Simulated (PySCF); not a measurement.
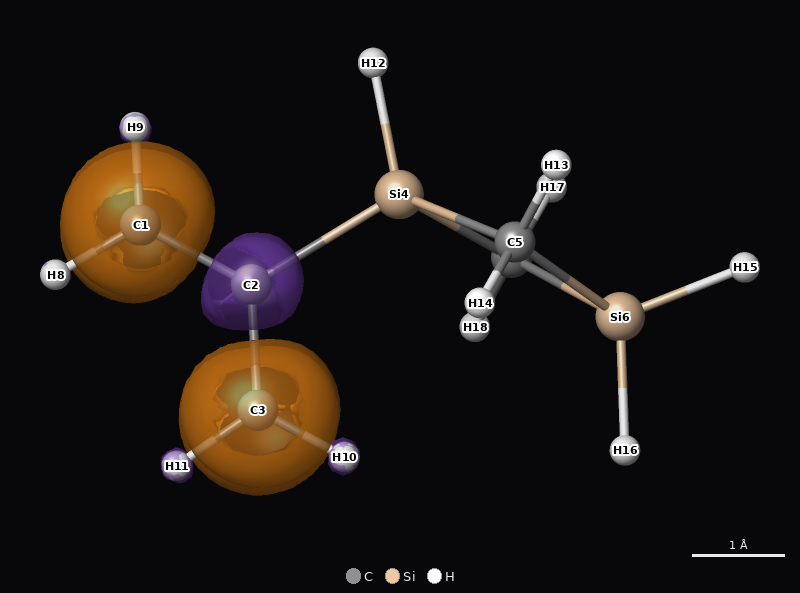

Figure. C$_{5}$H$_{11}$Si$_{2}$ (SMILES [CH2]C(=C)[SiH]1C[SiH2]C1) (doublet). Isosurfaces of the spin density (α minus β) at +0.03 (orange) and −0.03 e/Å³ (purple), seen across its widest extent.

Geometry: GFN2-xTB.

All numbers below come from PySCF 2.14.0, density-fitted response routines, UKS B3LYP, pcH-1 on C H Si, non-relativistic, mean-field spin-orbit, GIAO.

```xyz
18

C     2.8464   -0.2218    0.5335
C     1.6322    0.0026   -0.0734
C     1.5550    0.4484   -1.3747
Si    0.0199   -0.2988    0.8755
C    -1.2116    1.1711    0.7450
Si   -2.4019    0.1625   -0.3697
C    -1.2480   -1.3478   -0.1166
H     3.7755   -0.0588    0.0114
H     2.9104   -0.5685    1.5485
H     0.6069    0.6236   -1.8510
H     2.4420    0.6359   -1.9584
H     0.3095   -0.7694    2.2366
H    -1.6460    1.4601    1.6981
H    -0.8119    2.0786    0.3003
H    -3.7609    0.0007    0.1518
H    -2.4600    0.6376   -1.7552
H    -1.6984   -2.1494    0.4621
H    -0.8679   -1.8002   -1.0286
```

**Where is the unpaired spin?**

The unpaired spin (1 electron) lies mostly on C3 (about 0.5) and C1 (about 0.4), in electrons by Hirshfeld's partition.

The PySCF run behind this (18 atoms in its input) took 1.7 min (wall time) on one thread of Arm Neoverse V1, with a peak memory of 1 GiB. The host was shared with other jobs, which can slow a run.
